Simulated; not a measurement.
**Single-point calculation, with input and output: Si2H5 (charge +1)**

Si2H5, charge +1, multiplicity 3, computed with UKS PBE0-D4/def2-TZVPP.

The geometry comes from this level: PBE0-D4/def2-TZVPP.

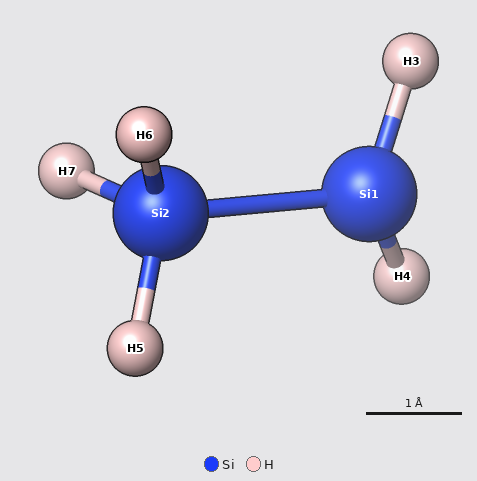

*The input geometry (ball-and-stick view, seen at a tilt; atoms are numbered from 1 in the order of the input).*

Bond lengths as drawn: H–Si 1.49 Å and Si–Si 2.32 Å.

**The input**
```yaml
crystal:
  periodic: [false, false, false]
  atoms:
    - { symbol: Si, position_ang: [1.17816034, -0.06022302, 0.26497406] }
    - { symbol: Si, position_ang: [-1.10472071, 0.10724487, -0.13794354] }
    - { symbol: H, position_ang: [2.02865195, 0.72748204, -0.66823292] }
    - { symbol: H, position_ang: [1.6870577, -1.45545028, 0.36012768] }
    - { symbol: H, position_ang: [-1.83898178, -0.62821726, 0.92470554] }
    - { symbol: H, position_ang: [-1.49946399, 1.53966105, -0.09759006] }
    - { symbol: H, position_ang: [-1.49791351, -0.45473739, -1.46024076] }
magnetization:
  spin_polarized: true
  initial_magnetization: 2
total_charge: 1
basis:
  gaussian: { orbitals: def2-TZVPP }
hamiltonian:
  xc: pbe0
  dispersion: d4
```

Machine: 4 threads of Intel Xeon @ 2.50GHz (Skylake/Cascade Lake), 64 GiB of memory available, shared host.

Launch command:
```bash
dft run input.yaml --threads 4 --pin off --max-ram 10240MiB --backend cpu --events-out ev --progress --plain --runs-dir out
```

**Log**
```
Engine: dft, x86_64-unknown-linux-gnu
Functional definition: PBE0
  parameter a = 0.25
  parameter kappa = 0.804
  parameter beta = 0.06672455060314922
  exchange = (1 - a)*pbe_x(kappa = kappa, mu = beta*pi^2/3) + a*exact_x
  correlation = pbe_c(beta = beta)
877 factors; their error is unknown
mean field evaluation 1: about -15817.4042 eV, gradient 9.8e0 eV
mean field evaluation 2: about -15817.9356 eV, gradient 5.2e0 eV
mean field evaluation 4: about -15818.0918 eV, gradient 4.1e-1 eV
mean field evaluation 8: about -15818.1230 eV, gradient 1.2e-1 eV
mean field evaluation 16: about -15818.1231 eV, gradient 2.1e-4 eV
mean field -15818.12310980 eV, -581.3053023762 hartree, gradient 2.6e-5 eV, S^2 2.004879; 4 other end points of the search recorded, 0 dependent functions left out
reference -15818.12314493 eV, -581.3053036672 hartree; 17, 15 occupied and 137, 139 virtual orbitals, 877 factors
Total energy: -15818.20214077 eV, -581.3082067109 hartree
```

**Results in brief**

| quantity | value |
| --- | --- |
| outcome | converged |
| total energy | −15818.2021 eV |
| mean-field energy | −15818.1231 eV |
| ⟨S²⟩ | 2.005 |
| SCF solution under orbital rotations | stable |
| wall time | 3.8 s (CPU time 11 s) |
| peak memory | 0.35 GiB |
